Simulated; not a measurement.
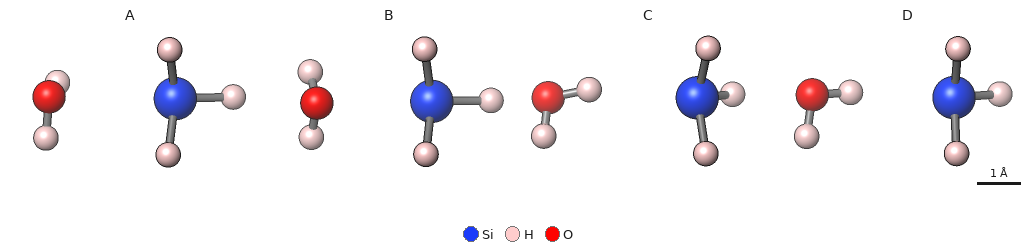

4 geometries from one relaxation of SiH5O (multiplicity 2), in shuffled order. A ball-and-stick model, seen from a free direction.

The run was meant to prepare an end point of a later path (reaction) calculation, from a guessed geometry; whether the relaxed structure still is that end point isn't judged here.

These are results of UKS PBE/6-31G* in the program, not measurements. Set-up: collinear spin; force threshold 0.03 eV/Å; at most 50 steps.

**Put them in the order of the run, from the start to the converged end.**

C, D, A, B. They are steps 0, 6, 15, 30, at +15.8 kJ/mol, +11.3 kJ/mol, +2.25 kJ/mol relative to the last. The energy falls by 15.8 kJ/mol in 25 accepted moves (30 points after the start). The largest force component goes from 0.47 to 0.0067 eV/Å. The line search rejected the trial steps at points 3, 7, 19, 22, 26 of the run, counted from 0. The forces were under the threshold at step 18 (counted from 0), but the run went on from there. The atom that moves furthest after the best rigid fit is the O atom (1.02 Å). By element the largest moves are O 1.02 Å, H 0.70 Å, Si 0.37 Å. Among the contacts that change: O–Si 3.623 → 2.706 Å, H–O 0.995 → 0.979 Å, H–Si 1.501 → 1.513 Å. Among the angles between lasting bonds that change: H–Si–H 111.9° → 108.3°, H–Si–H 111.4° → 108.2°. Cost: 46 s on 1 thread of Arm Neoverse V1, with other jobs on the host, peak memory 0.11 GiB.

Limits of the set-up: the start holds two separate molecules, 2.7 Å apart at their closest, whose relative position is a soft coordinate and is computed without a dispersion correction.
